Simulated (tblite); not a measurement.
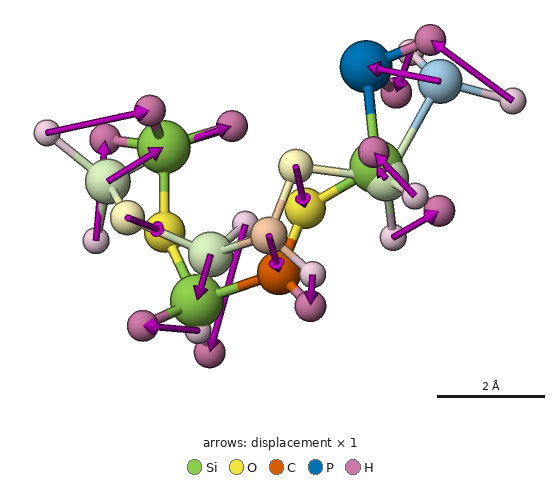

A relaxation of CH10O2PSi3 (multiplicity 2). The starting structure is drawn faded, the final one solid; purple arrows show the displacements, at their true length. The two geometries are superimposed by the best rigid fit.

Style: ball-and-stick. Shown at a tilt.

Method: GFN2-xTB geometry optimisation, gas phase (tblite). 

> Describe the change and its energy.

After 253 geometry steps the energy has fallen by 54.3 kcal/mol. The largest move after the best rigid fit is that of an H atom, 2.51 Å. By element the largest moves are H 2.51 Å, P 1.53 Å, O 1.28 Å, Si 1.26 Å, C 0.99 Å. Near-neighbour distances that change, for instance: Si–Si 2.733 → 3.138 Å, O–Si 1.723 → 1.618 Å, H–P 1.453 → 1.386 Å, C–O 1.403 → 1.336 Å. Among the angles between lasting bonds that change: Si–O–Si 105.5° → 151.0°, C–O–Si 104.1° → 133.4°, Si–C–H 106.8° → 125.3°. Among other motions, groups turn about O–Si by about 150°, O–Si by about 105°. Cost: 3.1 s on 1 thread of Intel(R) Xeon(R) Platinum 8488C, on a shared host.
